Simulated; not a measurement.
**SrTe (Fm-3m): how far a G0W0 gap depends on its settings**

How well converged is a G0W0 gap of rocksalt SrTe?

The runs shown are made with the unnamed code. G0W0, plane waves. (Simulation; spin polarisation is off.)

5 further runs of the same task are left out: 2 for a known fault of the program, 3 that didn't finish.

### 1 The system as given

The cell was relaxed beforehand with r2SCAN.

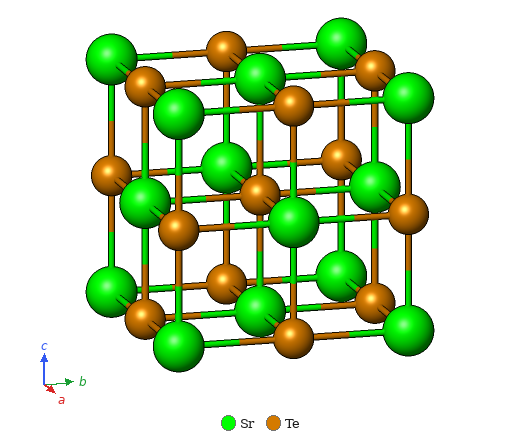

The cell seen slightly off an axis (strontium green, tellurium orange). The conventional cell is drawn.

As a file:

```cif
data_structure
_symmetry_space_group_name_H-M 'Fm-3m'
_symmetry_Int_Tables_number 225
_cell_length_a 6.7055
_cell_length_b 6.7055
_cell_length_c 6.7055
_cell_angle_alpha 90.000
_cell_angle_beta 90.000
_cell_angle_gamma 90.000
_cell_volume 301.51
loop_
_atom_site_label
_atom_site_type_symbol
_atom_site_symmetry_multiplicity
_atom_site_Wyckoff_symbol
_atom_site_fract_x
_atom_site_fract_y
_atom_site_fract_z
_atom_site_occupancy
Sr1 Sr 4 a 0.00000 0.00000 0.00000 1
Te1 Te 4 b 0.50000 0.00000 0.00000 1
```

### 2 From HSE06, 120 empty bands, 150 eV

Input file input.yaml:

```yaml
crystal:
  lattice:
    - [0.0, 3.3527582052, 3.3527582052]
    - [3.3527582052, 0.0, 3.3527582052]
    - [3.3527582052, 3.3527582052, 0.0]
  atoms:
    - { symbol: Sr, position: [0.0, 0.0, 0.0] }
    - { symbol: Te, position: [0.5, 0.5, 0.5] }
kpoints:
  mp_grid: { grid: [2, 2, 2] }
hamiltonian:
  xc: hse06
scf:
  occupations: { method: fixed }
gw:
  n_empty_bands: 120
  ecut_chi: 150
  qp_bands: [v1, c1]
  qp_kpoints: band_edges
  screening: { model: contour_deformation }
```

Started as:

```sh
> dft run input.yaml --threads 4 --pin off --max-ram 3686MiB --backend cpu --events-out ev --progress --plain --runs-dir out
```

What it wrote:

```text
Warning: RAYON_NUM_THREADS=4 ignored (pool sized by the plan → 4); use --threads N
exact exchange: scf.exx.singularity resolves to wigner_seitz, which cuts the screened interaction at the faces of the exchange supercell's Wigner-Seitz cell, so that each pair interacts once, at the shortest of its separations (the periodic images that this leaves out come, for a point-like exchange hole, to about 0.024 eV on a filled level). The cut falls within the interaction's reach, and what an exchange supercell this small leaves in the energy, the band gaps and, where it is computed, the pressure is not bounded here. The exchange supercell (the smallest cell that an SCF of this deck is solved on times the 2×2×2 mesh of the exchange sum) has its nearest image at L = 9.48 Å, 1.97 times the interaction's range 1/ω = 4.81 Å. A denser mesh of the exchange sum (kpoints.mp_grid; where a k-mesh is refused, the cell repeated along its short axes), shrinks what is left. The k-mesh (kpoints.mp_grid) can leave an error of its own, as it does under a semilocal functional: two runs of this structure under PBE, one on that k-mesh and one on a denser one or on the cell repeated (per cell), show about how large it is in the energy; in a metal the hybrid's can be larger than they show. Converge the k-mesh under the hybrid itself. See scf.exx.q_mesh
Engine: dft, x86_64-unknown-linux-gnu
Pseudopotentials: kind: paw
Pseudopotential: Sr, paw, valence charge 10, recommended cutoff 420 eV (normal), Sr.paw
Pseudopotential: Te, paw, valence charge 16, recommended cutoff 420 eV (normal), Te.paw
Functional definition: HSE06
  parameter a = 0.25
  parameter omega = 0.11/bohr
  exchange = pbe_x - a*pbe_x_sr(omega) + a*exact_x_sr(omega)
  correlation = pbe_c
davidson cushion auto → on  (no smearing: the cushion is to keep the highest requested band from converging to the state above it; pin scf.eigensolver.cushion to override)
Crystal: 2 atoms, lattice volume = 75.377 Å³
Basis set: ecut = 420 eV, 1459 PW (Γ)
Bands: 17, of which v1, the nominal top of the filled ones, is band 13 counted from 1 (12 counted from 0)
Symmetry: 48 space group operations
Space group: Fm-3m (ITA 225), of the structure as read, at distance tolerance 4.2e-5 Å
k-points: 3 of 8
Non-local potential: Sr, projectors of the file, l = 0: 3, l = 1: 2, l = 2: 2
Non-local potential: Te, projectors of the file, l = 0: 2, l = 1: 2, l = 2: 2, l = 3: 2
PAW form: soft (Blöchl's): semilocal exchange-correlation on the pseudo side does not see the compensation charge
PAW frozen core: Sr, regenerated for the run's functional, and the local potential with it (the file was generated under x = pbe(κ = 0.804, μ = 0.2195149727645171), c = pbe(β = 0.06672455060314922))
PAW frozen core: Te, regenerated for the run's functional, and the local potential with it (the file was generated under x = pbe(κ = 0.804, μ = 0.2195149727645171), c = pbe(β = 0.06672455060314922))
PAW one-centre angular grid: Sr, 110 points (default); XC on 64 Gauss nodes
PAW one-centre angular grid: Te, 590 points (default); XC on 64 Gauss nodes
Initial density: superposition of atomic densities (neutral atoms: chi_scale 0, normalization atom), corrected by the library's trained network
Initial wavefunctions: pseudopotential atomic-orbital guess
Functional: x = pbe(κ = 0.804, μ = 0.2195149727645171), c = pbe(β = 0.06672455060314922), warm-up for x = pbe(κ = 0.804, μ = 0.2195149727645171) + 0.25 (exact − pbe) at short range (hse, ω = 0.20786987370883472 Å⁻¹), c = pbe(β = 0.06672455060314922); HSE06 as pw.x's `hse` composes it (authors' and Libxc's form: `xc: wpbeh`)
SCF iter   1: F=—  HF=-10527.105321 eV  |F-HF|=—  |Δ(HF+E_count)|=         —  Δρ=4.84e-3  dr2=5.01e-2  ethr=1.77e-3  ⟨swp⟩=14.0  Hψ=260  notcnv=0
preconditioner: auto → none  [insulator: Δε(μ)=1.883 eV  Ē_g=7.694 eV  n_scr=14 (ndim 8)  ℏωp=12.1 eV  f_vac=0.001]
iter 2 solved again at ethr=8.16e-6 eV; its pass at ethr=1.93e-4 eV (dr2=2.12e-3 eV) is discarded
SCF iter   2: F=—  HF=-10527.093582 eV  |F-HF|=—  |Δ(HF+E_count)|=   1.17e-2  Δρ=1.56e-3  dr2=2.11e-3  ethr=8.16e-6  ⟨swp⟩=3.0  Hψ=267  notcnv=0
SCF iter   3: F=—  HF=-10527.094208 eV  |F-HF|=—  |Δ(HF+E_count)|=   6.26e-4  Δρ=7.29e-4  dr2=5.18e-4  ethr=8.13e-6  ⟨swp⟩=3.0  Hψ=128  notcnv=0
SCF iter   4: F=-10527.094660 eV  HF=-10527.094651 eV  |F-HF|=9.41e-6  |Δ(HF+E_count)|=   4.43e-4  Δρ=9.95e-5  dr2=6.09e-6  ethr=1.99e-6  ⟨swp⟩=4.0  Hψ=140  notcnv=0
SCF 1 stopped early in 4 iterations: F = -10527.094660 eV  dr2 = 6.09e-6
Initial density: handed on by an earlier stage of this run
Initial wavefunctions: those handed on with the density
Functional: x = pbe(κ = 0.804, μ = 0.2195149727645171) + 0.25 (exact − pbe) at short range (hse, ω = 0.20786987370883472 Å⁻¹), c = pbe(β = 0.06672455060314922); HSE06 as pw.x's `hse` composes it (authors' and Libxc's form: `xc: wpbeh`)
Exchange kernel: α = 0.2500, screened, ω = 0.2079 Å⁻¹, Wigner–Seitz truncation, v(0) = 826.4168 eV·Å³, q-mesh 2×2×2, nearest image of the exchange supercell L = 9.48 Å, pair-density grid 18×18×18, without the augmentation charges, whose exchange is taken in its separable form by FFT convolution over the k-point mesh (sized by the pseudopotential files, 27×27×27 at the most), smooth part of the exact exchange by density-matrix convolution
Frozen-core exchange: fock
SCF iter   1: F=—  HF=-10534.460659 eV  |F-HF|=—  |Δ(HF+E_count)|=         —  Δρ=2.19e-3  dr2=5.02e-3  ethr=2.34e-7  ⟨swp⟩=8.0  Hψ=281  notcnv=0
preconditioner: auto → none  [insulator: Δε(μ)=2.508 eV  Ē_g=8.896 eV  n_scr=14 (ndim 8)  ℏωp=12.1 eV  f_vac=0.021]
SCF iter   2: F=—  HF=-10534.458956 eV  |F-HF|=—  |Δ(HF+E_count)|=   1.70e-3  Δρ=9.31e-4  dr2=5.95e-4  ethr=2.34e-7  ⟨swp⟩=5.0  Hψ=213  notcnv=0
SCF iter   3: F=—  HF=-10534.462487 eV  |F-HF|=—  |Δ(HF+E_count)|=   3.53e-3  Δρ=3.01e-4  dr2=7.65e-5  ethr=2.34e-7  ⟨swp⟩=5.0  Hψ=185  notcnv=0
SCF iter   4: F=—  HF=-10534.462466 eV  |F-HF|=—  |Δ(HF+E_count)|=   2.08e-5  Δρ=3.42e-5  dr2=5.65e-6  ethr=2.34e-7  ⟨swp⟩=4.0  Hψ=136  notcnv=0
SCF iter   5: F=-10534.462533 eV  HF=-10534.462534 eV  |F-HF|=1.27e-6  |Δ(HF+E_count)|=   6.82e-5  Δρ=4.32e-5  dr2=2.14e-6  ethr=2.43e-9  ⟨swp⟩=5.0  Hψ=196  notcnv=0
SCF 2 stopped early in 5 iterations: F = -10534.462533 eV  dr2 = 2.14e-6
hybrid outer 1: dexx = +4.283e-3 eV, tail = 4.76e-5 eV
Exchange kernel: α = 0.2500, screened, ω = 0.2079 Å⁻¹, Wigner–Seitz truncation, v(0) = 826.4168 eV·Å³, q-mesh 2×2×2, nearest image of the exchange supercell L = 9.48 Å, pair-density grid 18×18×18, without the augmentation charges, whose exchange is taken in its separable form by FFT convolution over the k-point mesh (sized by the pseudopotential files, 27×27×27 at the most), smooth part of the exact exchange by density-matrix convolution
Frozen-core exchange: fock
SCF iter   1: F=—  HF=-10534.462596 eV  |F-HF|=—  |Δ(HF+E_count)|=         —  Δρ=3.04e-5  dr2=1.00e-6  ethr=9.15e-7  ⟨swp⟩=2.0  Hψ=114  notcnv=0
preconditioner: auto → none  [insulator: Δε(μ)=2.480 eV  Ē_g=8.848 eV  n_scr=14 (ndim 8)  ℏωp=12.1 eV  f_vac=0.023]
iter 2 solved again at ethr=1.82e-10 eV; its pass at ethr=3.80e-9 eV (dr2=4.74e-8 eV) is discarded
SCF iter   2: F=-10534.462595 eV  HF=-10534.462595 eV  |F-HF|=1.42e-8  |Δ(HF+E_count)|=   2.89e-7  Δρ=1.20e-5  dr2=5.18e-8  ethr=1.82e-10  ⟨swp⟩=3.0  Hψ=286  notcnv=0
SCF 3 converged in 2 iterations: F = -10534.462595 eV  dr2 = 5.18e-8
hybrid outer 2: dexx = +8.321e-8 eV, tail = 1.14e-7 eV, Δε = 1.96e-3 eV (about 2.62e-4 eV left of the loop's levels)
NSCF: frozen V_eff on 3 k-points
Exchange-term sweep: 0 of 3 (spin, k) points
Exchange-term sweep: 1 of 3 (spin, k) points
Exchange-term sweep: 2 of 3 (spin, k) points
Exchange-term sweep: 3 of 3 (spin, k) points
G₀W₀ screening: q 1/3
G₀W₀ screening: q 2/3
G₀W₀ screening: q 3/3
G₀W₀ self-energy: k 1/3
G₀W₀ self-energy: k 2/3
G₀W₀ self-energy: k 3/3
NSCF: frozen V_eff on 1 k-points
NSCF: frozen V_eff on 1 k-points
hybrid SCF converged: 2 outer / 7 inner (+4 warm-up), last move |dexx| = 8.32e-8 eV, tail = 1.14e-7 eV
Stability not checked: this state was not tested for a lower state beside it, because the functional holds exact exchange (a hybrid, or Hartree-Fock), whose exchange loop this test does not read (fock_operator; see scf.lower_state_search)
Free energy (F): -10534.462595 eV
Frozen-core exchange: fock
Harris-Foulkes:  -10534.462595 eV  (|F-HF|=1.42e-8)
Internal energy: -10534.462595 eV  (E = F + TS)
E sigma→0 (E₀):  -10534.462595 eV
Fermi energy:    6.104322 eV
--- Per-component energies (eV) ---
  E_band       = -423.049169
  E_kinetic    = 427.261032
  E_local      = -2120.911820  (includes V_loc(G=0)·N_el)
  E_nonlocal   = -109.812724
  E_hartree    = 1060.611682
  E_xc         = -239.479104
  E_vxc        = -214.179118  (∫ρ·V_xc dr)
  E_exx        = -68.845500  (= α·E_x^exact, valence–valence)
  E_paw        = -7355.781198  (= ΣΔE_a)
  E_vpaw       = -388.938215  (= ΣTr[D̂ρ^β])
  E_aug_tail   = -0.000186  (compensation charges beyond the density's cutoff)
  E_ewald      = -2126.952053
  E_core_change = -0.552724  (= ΣΔE_core)
  E_smearing   = -0.000000  (= −TS)
  E_closure    = 0.000000  (closes the sum)
  Σ components = -10534.462595   (vs F -10534.462595, Δ=0.00e0)
--- Band table (eV) ---
  k-point 0: bands = ["-31.2146", "-30.9344", "-30.9344", "-30.9246", "-30.9246", "-30.9246", "-11.9359", "-11.9359", "-11.9359", "-4.6166", "6.1043", "6.1043", "6.1043", "9.7846", "10.2327"]
  k-point 1: bands = ["-31.2107", "-30.9345", "-30.9345", "-30.9245", "-30.9244", "-30.9244", "-12.0685", "-11.9384", "-11.9384", "-3.9222", "3.1669", "4.9836", "4.9836", "10.7311", "12.2445"]
  k-point 2: bands = ["-31.2211", "-30.9342", "-30.9246", "-30.9242", "-30.9242", "-30.9217", "-12.0275", "-11.9733", "-11.9733", "-4.1155", "4.0155", "5.3148", "5.3148", "8.5838", "10.7594"]
  guard bands above this table: 2 of the run's 17 bands. The solve was not asked for them (output.publish_guard_bands: true or output.eigenvalues: true publishes all)
--- G₀W₀: contour deformation, 6 samples at zero and on the imaginary axis and 1 off it, 8 q-points, 120 empty bands' worth ---
  eigenvalues of the whole cell's RPA ε∞ on this k-mesh (on a slab, of 1 + 4πα/V) = 8.0657, 8.0657, 8.0657; static W/v taken at q = 0 is 0.123981
  gw.qp_kpoints: band_edges: 3 of 3 stored k-points solved, in 1 pass; an edge of the gap read off the rows below is read off those points alone
    ik  band        ε_KS         Σx   Σc(E_QP)       V_xc       Z   E_QP_lin       E_QP  E_QP is
     0    13      6.1043   -16.2786     1.9099   -14.0507  0.7872     5.7850     5.7863  root
     0    14      9.7846    -5.7037    -4.1068    -9.8482  0.8032     9.8222     9.8222  root
     1    13      4.9836   -15.2845     1.9336   -13.0028  0.7828     4.6338     4.6355  root
     1    14     10.7311    -4.2510    -3.8741    -8.0530  0.8012    10.6590    10.6589  root
     2    13      5.3148   -15.7585     1.9725   -13.4118  0.7850     4.9386     4.9405  root
     2    14      8.5838    -4.2012    -3.7935    -8.0178  0.8033     8.6069     8.6069  root
```

Run time: 33 s. Hardware: 4 threads of an x86-64 CPU, shared host; peak memory 0.49 GiB.

On its 2×2×2 mesh the gap goes from 2.48 eV (HSE06) to 2.82 eV, a shift of +0.34 eV, with 120 empty bands and a screening cutoff of 150 eV. The renormalisation factors Z of the two edge bands lie between 0.78 and 0.80.

### 3 From HSE06, 30 empty bands, 40 eV

input.yaml: that of step 2 with these lines changed.

```diff
@@ -15,4 +15,4 @@
 gw:
-  n_empty_bands: 120
-  ecut_chi: 150
+  n_empty_bands: 30
+  ecut_chi: 40
   qp_bands: [v1, c1]
```

Started as:

```sh
> dft run input.yaml --threads 4 --pin off --max-ram 3686MiB --backend cpu --events-out ev --progress --plain --runs-dir out
```

What it wrote:

```text
Warning: RAYON_NUM_THREADS=4 ignored (pool sized by the plan → 4); use --threads N
exact exchange: scf.exx.singularity resolves to wigner_seitz, which cuts the screened interaction at the faces of the exchange supercell's Wigner-Seitz cell, so that each pair interacts once, at the shortest of its separations (the periodic images that this leaves out come, for a point-like exchange hole, to about 0.024 eV on a filled level). The cut falls within the interaction's reach, and what an exchange supercell this small leaves in the energy, the band gaps and, where it is computed, the pressure is not bounded here. The exchange supercell (the smallest cell that an SCF of this deck is solved on times the 2×2×2 mesh of the exchange sum) has its nearest image at L = 9.48 Å, 1.97 times the interaction's range 1/ω = 4.81 Å. A denser mesh of the exchange sum (kpoints.mp_grid; where a k-mesh is refused, the cell repeated along its short axes), shrinks what is left. The k-mesh (kpoints.mp_grid) can leave an error of its own, as it does under a semilocal functional: two runs of this structure under PBE, one on that k-mesh and one on a denser one or on the cell repeated (per cell), show about how large it is in the energy; in a metal the hybrid's can be larger than they show. Converge the k-mesh under the hybrid itself. See scf.exx.q_mesh
[... 9 set-up lines as earlier in the session ...]
davidson cushion auto → on  (no smearing: the cushion is to keep the highest requested band from converging to the state above it; pin scf.eigensolver.cushion to override)
Crystal: 2 atoms, lattice volume = 75.377 Å³
Basis set: ecut = 420 eV, 1459 PW (Γ)
Bands: 17, of which v1, the nominal top of the filled ones, is band 13 counted from 1 (12 counted from 0)
[... 2 set-up lines as earlier in the session ...]
k-points: 3 of 8
[... 10 set-up lines as earlier in the session ...]
SCF iter   1: F=—  HF=-10527.105321 eV  |F-HF|=—  |Δ(HF+E_count)|=         —  Δρ=4.84e-3  dr2=5.01e-2  ethr=1.77e-3  ⟨swp⟩=14.0  Hψ=260  notcnv=0
preconditioner: auto → none  [insulator: Δε(μ)=1.883 eV  Ē_g=7.694 eV  n_scr=14 (ndim 8)  ℏωp=12.1 eV  f_vac=0.001]
iter 2 solved again at ethr=8.16e-6 eV; its pass at ethr=1.93e-4 eV (dr2=2.12e-3 eV) is discarded
SCF iter   2: F=—  HF=-10527.093582 eV  |F-HF|=—  |Δ(HF+E_count)|=   1.17e-2  Δρ=1.56e-3  dr2=2.11e-3  ethr=8.16e-6  ⟨swp⟩=3.0  Hψ=267  notcnv=0
SCF iter   3: F=—  HF=-10527.094208 eV  |F-HF|=—  |Δ(HF+E_count)|=   6.26e-4  Δρ=7.29e-4  dr2=5.18e-4  ethr=8.13e-6  ⟨swp⟩=3.0  Hψ=128  notcnv=0
SCF iter   4: F=-10527.094660 eV  HF=-10527.094651 eV  |F-HF|=9.41e-6  |Δ(HF+E_count)|=   4.43e-4  Δρ=9.95e-5  dr2=6.09e-6  ethr=1.99e-6  ⟨swp⟩=4.0  Hψ=140  notcnv=0
SCF 1 stopped early in 4 iterations: F = -10527.094660 eV  dr2 = 6.09e-6
[... 3 set-up lines as earlier in the session ...]
Exchange kernel: α = 0.2500, screened, ω = 0.2079 Å⁻¹, Wigner–Seitz truncation, v(0) = 826.4168 eV·Å³, q-mesh 2×2×2, nearest image of the exchange supercell L = 9.48 Å, pair-density grid 18×18×18, without the augmentation charges, whose exchange is taken in its separable form by FFT convolution over the k-point mesh (sized by the pseudopotential files, 27×27×27 at the most), smooth part of the exact exchange by density-matrix convolution
Frozen-core exchange: fock
SCF iter   1: F=—  HF=-10534.460659 eV  |F-HF|=—  |Δ(HF+E_count)|=         —  Δρ=2.19e-3  dr2=5.02e-3  ethr=2.34e-7  ⟨swp⟩=8.0  Hψ=281  notcnv=0
preconditioner: auto → none  [insulator: Δε(μ)=2.508 eV  Ē_g=8.896 eV  n_scr=14 (ndim 8)  ℏωp=12.1 eV  f_vac=0.021]
SCF iter   2: F=—  HF=-10534.458956 eV  |F-HF|=—  |Δ(HF+E_count)|=   1.70e-3  Δρ=9.31e-4  dr2=5.95e-4  ethr=2.34e-7  ⟨swp⟩=5.0  Hψ=213  notcnv=0
SCF iter   3: F=—  HF=-10534.462487 eV  |F-HF|=—  |Δ(HF+E_count)|=   3.53e-3  Δρ=3.01e-4  dr2=7.65e-5  ethr=2.34e-7  ⟨swp⟩=5.0  Hψ=185  notcnv=0
SCF iter   4: F=—  HF=-10534.462466 eV  |F-HF|=—  |Δ(HF+E_count)|=   2.08e-5  Δρ=3.42e-5  dr2=5.65e-6  ethr=2.34e-7  ⟨swp⟩=4.0  Hψ=136  notcnv=0
SCF iter   5: F=-10534.462533 eV  HF=-10534.462534 eV  |F-HF|=1.27e-6  |Δ(HF+E_count)|=   6.82e-5  Δρ=4.32e-5  dr2=2.14e-6  ethr=2.43e-9  ⟨swp⟩=5.0  Hψ=196  notcnv=0
SCF 2 stopped early in 5 iterations: F = -10534.462533 eV  dr2 = 2.14e-6
hybrid outer 1: dexx = +4.283e-3 eV, tail = 4.76e-5 eV
Exchange kernel: α = 0.2500, screened, ω = 0.2079 Å⁻¹, Wigner–Seitz truncation, v(0) = 826.4168 eV·Å³, q-mesh 2×2×2, nearest image of the exchange supercell L = 9.48 Å, pair-density grid 18×18×18, without the augmentation charges, whose exchange is taken in its separable form by FFT convolution over the k-point mesh (sized by the pseudopotential files, 27×27×27 at the most), smooth part of the exact exchange by density-matrix convolution
Frozen-core exchange: fock
SCF iter   1: F=—  HF=-10534.462596 eV  |F-HF|=—  |Δ(HF+E_count)|=         —  Δρ=3.04e-5  dr2=1.00e-6  ethr=9.15e-7  ⟨swp⟩=2.0  Hψ=114  notcnv=0
preconditioner: auto → none  [insulator: Δε(μ)=2.480 eV  Ē_g=8.848 eV  n_scr=14 (ndim 8)  ℏωp=12.1 eV  f_vac=0.023]
iter 2 solved again at ethr=1.82e-10 eV; its pass at ethr=3.80e-9 eV (dr2=4.74e-8 eV) is discarded
SCF iter   2: F=-10534.462595 eV  HF=-10534.462595 eV  |F-HF|=1.42e-8  |Δ(HF+E_count)|=   2.89e-7  Δρ=1.20e-5  dr2=5.18e-8  ethr=1.82e-10  ⟨swp⟩=3.0  Hψ=286  notcnv=0
SCF 3 converged in 2 iterations: F = -10534.462595 eV  dr2 = 5.18e-8
hybrid outer 2: dexx = +8.321e-8 eV, tail = 1.14e-7 eV, Δε = 1.96e-3 eV (about 2.62e-4 eV left of the loop's levels)
NSCF: frozen V_eff on 3 k-points
Exchange-term sweep: 0 of 3 (spin, k) points
Exchange-term sweep: 1 of 3 (spin, k) points
Exchange-term sweep: 2 of 3 (spin, k) points
Exchange-term sweep: 3 of 3 (spin, k) points
G₀W₀ screening: q 1/3
G₀W₀ screening: q 2/3
G₀W₀ screening: q 3/3
G₀W₀ self-energy: k 1/3
G₀W₀ self-energy: k 2/3
G₀W₀ self-energy: k 3/3
NSCF: frozen V_eff on 1 k-points
NSCF: frozen V_eff on 1 k-points
hybrid SCF converged: 2 outer / 7 inner (+4 warm-up), last move |dexx| = 8.32e-8 eV, tail = 1.14e-7 eV
Stability not checked: this state was not tested for a lower state beside it, because the functional holds exact exchange (a hybrid, or Hartree-Fock), whose exchange loop this test does not read (fock_operator; see scf.lower_state_search)
Free energy (F): -10534.462595 eV
Frozen-core exchange: fock
Harris-Foulkes:  -10534.462595 eV  (|F-HF|=1.42e-8)
Internal energy: -10534.462595 eV  (E = F + TS)
E sigma→0 (E₀):  -10534.462595 eV
Fermi energy:    6.104322 eV
--- Per-component energies (eV) ---
  E_band       = -423.049169
  E_kinetic    = 427.261032
  E_local      = -2120.911820  (includes V_loc(G=0)·N_el)
  E_nonlocal   = -109.812724
  E_hartree    = 1060.611682
  E_xc         = -239.479104
  E_vxc        = -214.179118  (∫ρ·V_xc dr)
  E_exx        = -68.845500  (= α·E_x^exact, valence–valence)
  E_paw        = -7355.781198  (= ΣΔE_a)
  E_vpaw       = -388.938215  (= ΣTr[D̂ρ^β])
  E_aug_tail   = -0.000186  (compensation charges beyond the density's cutoff)
  E_ewald      = -2126.952053
  E_core_change = -0.552724  (= ΣΔE_core)
  E_smearing   = -0.000000  (= −TS)
  E_closure    = 0.000000  (closes the sum)
  Σ components = -10534.462595   (vs F -10534.462595, Δ=0.00e0)
--- Band table (eV) ---
  k-point 0: bands = ["-31.2146", "-30.9344", "-30.9344", "-30.9246", "-30.9246", "-30.9246", "-11.9359", "-11.9359", "-11.9359", "-4.6166", "6.1043", "6.1043", "6.1043", "9.7846", "10.2327"]
  k-point 1: bands = ["-31.2107", "-30.9345", "-30.9345", "-30.9245", "-30.9244", "-30.9244", "-12.0685", "-11.9384", "-11.9384", "-3.9222", "3.1669", "4.9836", "4.9836", "10.7311", "12.2445"]
  k-point 2: bands = ["-31.2211", "-30.9342", "-30.9246", "-30.9242", "-30.9242", "-30.9217", "-12.0275", "-11.9733", "-11.9733", "-4.1155", "4.0155", "5.3148", "5.3148", "8.5838", "10.7594"]
  guard bands above this table: 2 of the run's 17 bands. The solve was not asked for them (output.publish_guard_bands: true or output.eigenvalues: true publishes all)
--- G₀W₀: contour deformation, 6 samples at zero and on the imaginary axis and 1 off it, 8 q-points, 30 empty bands' worth ---
  eigenvalues of the whole cell's RPA ε∞ on this k-mesh (on a slab, of 1 + 4πα/V) = 8.0734, 8.0734, 8.0734; static W/v taken at q = 0 is 0.123864
  gw.qp_kpoints: band_edges: 3 of 3 stored k-points solved, in 1 pass; an edge of the gap read off the rows below is read off those points alone
    ik  band        ε_KS         Σx   Σc(E_QP)       V_xc       Z   E_QP_lin       E_QP  E_QP is
     0    13      6.1043   -16.2786     2.4660   -14.0507  0.7939     6.3417     6.3424  root
     0    14      9.7846    -5.7037    -3.7338    -9.8482  0.8056    10.1977    10.1952  root
     1    13      4.9836   -15.2845     2.4157   -13.0028  0.7883     5.1174     5.1177  root
     1    14     10.7311    -4.2510    -3.5717    -8.0530  0.8039    10.9622    10.9614  root
     2    13      5.3148   -15.7585     2.4677   -13.4118  0.7909     5.4356     5.4358  root
     2    14      8.5838    -4.2012    -3.5113    -8.0178  0.8057     8.8904     8.8891  root
```

Wall time 23 s (4 threads of an x86-64 CPU, shared host); peak memory 0.48 GiB.

With 30 empty bands and 40 eV for the screening, the 2×2×2 mesh shows 2.48 eV for HSE06 and 2.55 eV for the quasiparticles (+0.07 eV). The renormalisation factors Z of the two edge bands lie between 0.79 and 0.81.

(Part 1 of 2 ends here.)
